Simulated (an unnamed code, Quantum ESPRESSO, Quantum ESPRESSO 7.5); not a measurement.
**Evanescent states of Si, diamond type, lattice constant set to 5.47 Å**

Aim: how fast states decay in the gap of Si, diamond type, lattice constant set to 5.47 Å.

Program: Quantum ESPRESSO 7.5. Level of theory: plane-wave DFT, PBE, GBRV ultrasoft pseudopotentials (cross-check by the unnamed code with PAW datasets). Results are calculated unless marked as measured.

### 1. Set-up

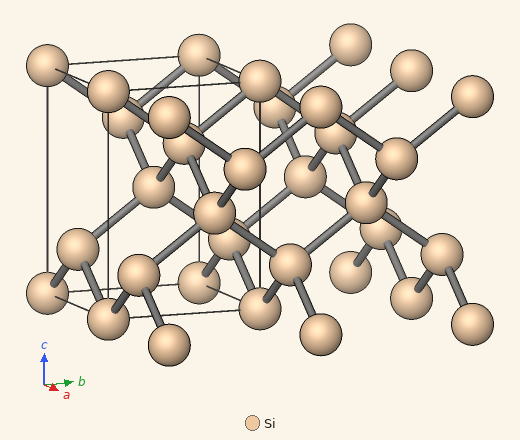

Start, viewed from the side, with the c axis up; silicon light orange. 2×2×1 cells are drawn. Some periodic images of atoms are drawn too.

### 2. Ground state

pwcond needs a cell whose third axis lies along the current and stands perpendicular to the other two.

Input file scf.in:

```
&control
  prefix = 'scf'
  outdir = './out'
  pseudo_dir = './pseudo'
  calculation = 'scf'
  tprnfor = .true.
/
&system
  ibrav = 0
  nat = 4
  ntyp = 1
  ecutwfc = 40
  ecutrho = 200
  occupations = 'fixed'
  nbnd = 12
/
&electrons
  conv_thr = 1e-09
  mixing_beta = 0.6
  electron_maxstep = 120
/
ATOMIC_SPECIES
  Si  28.0850  si_pbe_v1.uspp.F.UPF
CELL_PARAMETERS angstrom
  3.86787409309041 0.00000000000000 0.00000000000000
  0.00000000000000 3.86787409309041 0.00000000000000
  0.00000000000000 0.00000000000000 5.47000000000000
ATOMIC_POSITIONS crystal
  Si  0.000000000000 0.000000000000 0.000000000000
  Si  0.500000000000 0.000000000000 0.250000000000
  Si  0.500000000000 0.500000000000 0.500000000000
  Si  0.000000000000 0.500000000000 0.750000000000
K_POINTS automatic
  6 6 6 0 0 0
```

Started as:

```sh
$ OMP_NUM_THREADS=1 mpirun -n 2 pw.x -nk 2 -in scf.in > scf.out
```

Output:

```text
Program PWSCF v.7.5 starts
[citation notice left out]

     Parallel version (MPI & OpenMP), running on       2 processor cores
     Number of MPI processes:                 2
     Threads/MPI process:                     1

     MPI processes distributed on     1 nodes
[...]
Current dimensions of program PWSCF are:
     Max number of different atomic species (ntypx) = 10
     Max number of k-points (npk) =  40000
     Max angular momentum in pseudopotentials (lmaxx) =  4
     Found identity + ( -0.5000 -0.5000 -0.5000) symmetry
     This is a supercell, fractional translations are disabled
     Message from routine setup:
     using ibrav=0 with symmetry is DISCOURAGED, use correct ibrav instead

     K-points division:     npool     =       2
     Subspace diagonalization in iterative solution of the eigenvalue problem:
     a serial algorithm will be used

     G-vector sticks info
     --------------------
     sticks:   dense  smooth     PW     G-vecs:    dense   smooth      PW
     Sum         853     673    213                26427    18841    3227

     Using Slab Decomposition

     bravais-lattice index     =            0
     lattice parameter (alat)  =       7.3092  a.u.
     unit-cell volume          =     552.2409 (a.u.)^3
     number of atoms/cell      =            4
     number of atomic types    =            1
     number of electrons       =        16.00
     number of Kohn-Sham states=           12
     kinetic-energy cutoff     =      40.0000  Ry
     charge density cutoff     =     200.0000  Ry
     scf convergence threshold =      1.0E-09
     mixing beta               =       0.6000
     number of iterations used =            8  plain     mixing
     Exchange-correlation= SLA  PW   PBE  PBE
                           (   1   4   3   4   0   0   0)

     celldm(1)=   7.309223  celldm(2)=   0.000000  celldm(3)=   0.000000
     celldm(4)=   0.000000  celldm(5)=   0.000000  celldm(6)=   0.000000

     crystal axes: (cart. coord. in units of alat)
               a(1) = (   1.000000   0.000000   0.000000 )
               a(2) = (   0.000000   1.000000   0.000000 )
               a(3) = (   0.000000   0.000000   1.414214 )

     reciprocal axes: (cart. coord. in units 2 pi/alat)
               b(1) = (  1.000000  0.000000  0.000000 )
               b(2) = (  0.000000  1.000000  0.000000 )
               b(3) = (  0.000000  0.000000  0.707107 )

     PseudoPot. # 1 for Si read from file:
     ./pseudo/si_pbe_v1.uspp.F.UPF
     Pseudo is Ultrasoft + core correction, Zval =  4.0
     Generated by new atomic code, or converted to UPF format
     Using radial grid of  899 points,  6 beta functions with:
                l(1) =   0
                l(2) =   0
                l(3) =   1
                l(4) =   1
                l(5) =   2
                l(6) =   2
     Q(r) pseudized with  8 coefficients,  rinner =    0.900   0.900   0.900
                                                       0.900   0.900

     atomic species   valence    mass     pseudopotential
     Si                4.00    28.08500     Si( 1.00)

      8 Sym. Ops. (no inversion) found

   Cartesian axes

     site n.     atom                  positions (alat units)
         1        Si     tau(   1) = (   0.0000000   0.0000000   0.0000000  )
         2        Si     tau(   2) = (   0.5000000   0.0000000   0.3535534  )
         3        Si     tau(   3) = (   0.5000000   0.5000000   0.7071068  )
         4        Si     tau(   4) = (   0.0000000   0.5000000   1.0606602  )

     number of k points=    40
                       cart. coord. in units 2pi/alat
        k(    1) = (   0.0000000   0.0000000   0.0000000), wk =   0.0092593
        k(    2) = (   0.0000000   0.0000000   0.1178511), wk =   0.0185185
        k(    3) = (   0.0000000   0.0000000   0.2357023), wk =   0.0185185
        k(    4) = (   0.0000000   0.0000000  -0.3535534), wk =   0.0092593
        k(    5) = (   0.0000000   0.1666667   0.0000000), wk =   0.0370370
        k(    6) = (   0.0000000   0.1666667   0.1178511), wk =   0.0740741
        k(    7) = (   0.0000000   0.1666667   0.2357023), wk =   0.0740741
        k(    8) = (   0.0000000   0.1666667  -0.3535534), wk =   0.0370370
        k(    9) = (   0.0000000   0.3333333   0.0000000), wk =   0.0370370
        k(   10) = (   0.0000000   0.3333333   0.1178511), wk =   0.0740741
[...]
k(   40) = (  -0.5000000  -0.5000000  -0.3535534), wk =   0.0092593

     Dense  grid:    26427 G-vectors     FFT dimensions: (  36,  36,  48)

     Smooth grid:    18841 G-vectors     FFT dimensions: (  30,  30,  45)

     Estimated max dynamical RAM per process >      67.73 MB

     Estimated total dynamical RAM >     129.02 MB

     Initial potential from superposition of free atoms

     starting charge      15.9973, renormalised to      16.0000
     Starting wfcs are   16 randomized atomic wfcs

     total cpu time spent up to now is        0.6 secs

     per-process dynamical memory:    29.4 Mb

     Self-consistent Calculation

     iteration #  1     ecut=    40.00 Ry     beta= 0.60
     Davidson diagonalization with overlap
     ethr =  1.00E-02,  avg # of iterations =  3.2

     Threshold (ethr) on eigenvalues was too large:
     Diagonalizing with lowered threshold

     Davidson diagonalization with overlap
     ethr =  6.36E-04,  avg # of iterations =  1.7

     total cpu time spent up to now is        2.3 secs

     total energy              =     -38.38300007 Ry
     estimated scf accuracy    <       0.10815044 Ry

     iteration #  2     ecut=    40.00 Ry     beta= 0.60
[...]
total energy              =     -38.38499990 Ry
     estimated scf accuracy    <       0.01056407 Ry

     iteration #  3     ecut=    40.00 Ry     beta= 0.60
[...]
total energy              =     -38.38563824 Ry
     estimated scf accuracy    <       0.00016691 Ry

     iteration #  4     ecut=    40.00 Ry     beta= 0.60
[...]
total energy              =     -38.38577900 Ry
     estimated scf accuracy    <       0.00000200 Ry

     iteration #  5     ecut=    40.00 Ry     beta= 0.60
[...]
total energy              =     -38.38578281 Ry
     estimated scf accuracy    <       0.00000014 Ry

     iteration #  6     ecut=    40.00 Ry     beta= 0.60
[...]
total energy              =     -38.38578284 Ry
     estimated scf accuracy    <       0.00000003 Ry

     iteration #  7     ecut=    40.00 Ry     beta= 0.60
[...]
total energy              =     -38.38578284 Ry
     estimated scf accuracy    <          3.7E-09 Ry

     iteration #  8     ecut=    40.00 Ry     beta= 0.60
[...]
End of self-consistent calculation

          k = 0.0000 0.0000 0.0000 (  2405 PWs)   bands (ev):

    -5.8405  -1.7757  -1.7757   3.1763   3.1763   5.9707   5.9710   5.9710
     6.7283   6.7283   8.5275   8.5275

          k = 0.0000 0.0000 0.1179 (  2393 PWs)   bands (ev):

    -5.7213  -2.9628  -0.4468   3.2840   3.2840   5.2597   5.5526   5.5526
     6.5861   7.1928   8.2589   9.0925

          k = 0.0000 0.0000 0.2357 (  2361 PWs)   bands (ev):

    -5.3655  -3.9724   0.9784   3.6036   3.6036   3.9137   4.8060   4.8060
     6.7333   7.6868   7.9984  10.1760

          k = 0.0000 0.0000-0.3536 (  2396 PWs)   bands (ev):

    -4.7790  -4.7790   2.4496   2.4496   4.1221   4.1221   4.1221   4.1221
     7.1253   7.1253   9.1106   9.1106

          k = 0.0000 0.1667 0.0000 (  2357 PWs)   bands (ev):

    -5.6031  -1.9200  -1.5166   2.2161   3.3654   4.3801   5.1300   5.8532
     6.9459   8.5239   8.7733   8.8302

          k = 0.0000 0.1667 0.1179 (  2382 PWs)   bands (ev):

    -5.4862  -2.8335  -0.5478   2.4231   3.4687   3.6065   5.5296   5.5298
     7.0721   8.2522   8.6973   9.1630

[...]
highest occupied, lowest unoccupied level (ev):     5.9710    6.5861

!    total energy              =     -38.38578284 Ry
     estimated scf accuracy    <          1.5E-10 Ry

     The total energy is the sum of the following terms:
     one-electron contribution =       9.88590829 Ry
     hartree contribution      =       2.27264958 Ry
     xc contribution           =     -17.19214163 Ry
     ewald contribution        =     -33.35219909 Ry

     convergence has been achieved in   8 iterations

     Forces acting on atoms (cartesian axes, Ry/au):

     atom    1 type  1   force =     0.00000000    0.00000000    0.00000000
     atom    2 type  1   force =     0.00000000    0.00000000   -0.00000041
     atom    3 type  1   force =     0.00000000    0.00000000    0.00000000
     atom    4 type  1   force =     0.00000000    0.00000000    0.00000041

     Total force =     0.000001     Total SCF correction =     0.000001
     SCF correction compared to forces is large: reduce conv_thr to get better values

[...]
=------------------------------------------------------------------------------=
   JOB DONE.
=------------------------------------------------------------------------------=
```

Run time: 9.4 s. Hardware: 2 MPI ranks of Arm Neoverse V2, shared host; peak memory 0.2 GiB; 19 s of CPU time.

This step gave:

- free energy: -522.2652 eV
- valence top, on the run's zero: 5.971 eV
- conduction bottom, on the run's zero: 6.586 eV
- gap by band count: 0.6151 eV

The run needed 8 iterations to bring the estimated error under 1e-09 Ry.

(Part 1 of 3 ends here.)

[Logs are printed without paths, hosts, clocks, repeated set-up lines and the standing remarks that a program may print on its own settings, such as how far it seeks lower states.]

[Hosts, paths, dates, database ids (printed as entryN), source tags and the programs' standing remarks are cut or masked in the printed files.]

[Maps of the electrostatic potential energy from the unnamed code leave out the sawtooth potential of an applied field or a dipole correction, so their vacuum need not be flat; planar profiles and work functions include it.]
